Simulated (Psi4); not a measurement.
# CH5O+ (SMILES C[OH2+]) at PBE0/cc-pVDZ (ints tolerance 1e-08, sweep point 4)

What is the vertical singlet–triplet gap of CH5O+ at PBE0/cc-pVDZ (ints tolerance 1e-08, sweep point 4)? 

Program for the calculation: Psi4 1.11.

4 further runs of the same task are left out: 4 set aside as unsound or not needed.

### Step 1. The molecule

CH5O+: 7 atoms, total charge +1, spin state singlet. SMILES: `C[OH2+]`. The shape is that of a PBE0-D4/def2-TZVP optimisation.

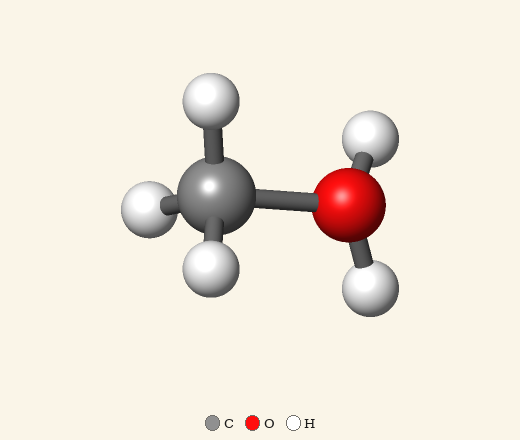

Viewed from a chosen angle; carbon grey, oxygen red, hydrogen white.

### Step 2. The energy at PBE0/cc-pVDZ (ints tolerance 1e-08, sweep point 4)

File job.dat:

```
memory 1600 MB

molecule system {
  1 1
  C     -0.58619304    -0.83828251    -0.62946777
  O      0.58449229     0.96130368     1.21547184
  H     -0.02532233    -2.70174144     0.02192082
  H     -2.60914486    -0.55293386    -0.43463701
  H      0.11319459    -0.39703146    -2.50993424
  H      0.11130487     2.72196151     0.96413827
  H      2.41166848     0.80672408     1.37250808
  units bohr
  symmetry c1
}

set puream true
set scf_type direct
set dft_radial_points 99
set dft_spherical_points 590
set ints_tolerance 1e-08
set maxiter 60

energy("pbe0/cc-pVDZ")
```

Run with:

```sh
psi4 -n 1 job.dat job.out
```

job.out, shortened:

```text
[...]
  Running in c1 symmetry.
[...]
  Nuclear repulsion =   46.000043810467659
[...]
  Multiplicity = 1
[...]
  Nalpha       = 9
  Nbeta        = 9
[...]
    Number of basis functions: 53
[...]
   @DF-RKS iter   1:  -115.82141134443685    5.00210e-03   7.36805e-03 ADIIS/DIIS
[...]
   @RKS iter   9:  -115.89345480037788   -3.94173e-08   7.15805e-07 DIIS
[...]
    Orbital Energies [Eh]
    ---------------------
    Doubly Occupied:
       1A    -19.606917     2A    -10.539288     3A     -1.430814
       4A     -1.003523     5A     -0.916782     6A     -0.799334
       7A     -0.743533     8A     -0.667090     9A     -0.633641
[...]
  @RKS Final Energy:  -115.89345480037788
   => Energetics <=
    Nuclear Repulsion Energy =             46.0000438104676590
    One-Electron Energy =                -242.7357409667706349
    Two-Electron Energy =                  92.5725475512122813
    DFT Exchange-Correlation Energy =     -11.7303051952871709
    Empirical Dispersion Energy =           0.0000000000000000
    VV10 Nonlocal Energy =                  0.0000000000000000
    Total Energy =                       -115.8934548003778815
[...]
 Multipole Moments:
 ------------------------------------------------------------------------------------
     Multipole            Electronic (a.u.)      Nuclear  (a.u.)        Total (a.u.)
 ------------------------------------------------------------------------------------
 L = 1.  Multiply by 2.5417464519 to convert [e a0] to [Debye]
 Dipole X            :          0.6580305           -0.1717733            0.4862572
 Dipole Y            :          1.0130350           -0.4488828            0.5641522
 Dipole Z            :          1.0438175           -1.1367621           -0.0929446
 Magnitude           :                                                    0.7505681
[...]
```

It took 7.2 s on 1 thread of Intel Xeon 6975P-C (Granite Rapids), shared host; peak memory 0.84 GiB.

### Step 3. The triplet at the same level

File job.in:

```
memory 1600 mb

molecule molecule1 {
  1 3
  C     -0.58619304    -0.83828251    -0.62946777
  O      0.58449229     0.96130368     1.21547184
  H     -0.02532233    -2.70174144     0.02192082
  H     -2.60914486    -0.55293386    -0.43463701
  H      0.11319459    -0.39703146    -2.50993424
  H      0.11130487     2.72196151     0.96413827
  H      2.41166848     0.80672408     1.37250808
  units au
  symmetry c1
}

set reference uks
set puream true
set scf_type direct
set dft_radial_points 99
set dft_spherical_points 590
set ints_tolerance 1e-08
set maxiter 150

e_tot, wfn = energy('pbe0/cc-pVDZ', return_wfn=True)
```

Run with:

```sh
psi4 job.in job.out -n 1
```

job.out, shortened:

```text
[...]
  Running in c1 symmetry.
[...]
  Nuclear repulsion =   46.000043810467659
[...]
  Multiplicity = 3
[...]
  Nalpha       = 10
  Nbeta        = 8
[...]
    Number of basis functions: 53
[...]
   @DF-UKS iter   1:  -115.44930869255712    3.77105e-01   8.40155e-03 DIIS/ADIIS
[...]
   @UKS iter  14:  -115.56657968826227   -1.55154e-09   6.95071e-07 DIIS
[...]
   @S^2 Observed:                2.004208867E+00
[...]
    Orbital Energies [Eh]
    ---------------------
    Alpha Occupied:
       1A    -19.683216     2A    -10.577975     3A     -1.503343
       4A     -1.065745     5A     -0.964370     6A     -0.880501
       7A     -0.829226     8A     -0.730937     9A     -0.710693
      10A     -0.332845
    Alpha Virtual:
      11A     -0.182153    12A     -0.166203    13A     -0.131682
      14A     -0.096580    15A     -0.082514    16A      0.153003
      17A      0.162870    18A      0.182089    19A      0.282363
      20A      0.305539    21A      0.365064    22A      0.391564
      23A      0.395530    24A      0.510093    25A      0.550355
[...]
  @UKS Final Energy:  -115.56657968826227
   => Energetics <=
    Nuclear Repulsion Energy =             46.0000438104676590
    One-Electron Energy =                -241.6449300897450314
    Two-Electron Energy =                  91.7315225070003635
    DFT Exchange-Correlation Energy =     -11.6532159159852391
    Empirical Dispersion Energy =           0.0000000000000000
    VV10 Nonlocal Energy =                  0.0000000000000000
    Total Energy =                       -115.5665796882622658
[...]
 Multipole Moments:
 ------------------------------------------------------------------------------------
     Multipole            Electronic (a.u.)      Nuclear  (a.u.)        Total (a.u.)
 ------------------------------------------------------------------------------------
 L = 1.  Multiply by 2.5417464519 to convert [e a0] to [Debye]
 Dipole X            :          0.2166266           -0.1717733            0.0448534
 Dipole Y            :          0.4045836           -0.4488828           -0.0442992
 Dipole Z            :          0.6738902           -1.1367621           -0.4628720
 Magnitude           :                                                    0.4671453
[...]
```

It took 13 s on 1 thread of Intel Xeon 6975P-C (Granite Rapids), shared host; peak memory 0.84 GiB.

### Step 4. Results

Level: PBE0/cc-pVDZ (ints tolerance 1e-08, sweep point 4).

```
                                        quantity          value
                           singlet: total energy  -115.89345 Eh
                            singlet: HOMO energy      -17.24 eV
                            singlet: LUMO energy       -5.99 eV
                          singlet: HOMO–LUMO gap       11.25 eV
                           triplet: total energy  -115.56658 Eh
     triplet: HOMO energy (highest over α and β)       -9.06 eV
                                   triplet: ⟨S²⟩          2.004
vertical energy of the triplet above the singlet       8.895 eV
```

What this shows: At this shape the triplet lies 8.89 eV (858 kJ/mol) above the singlet.
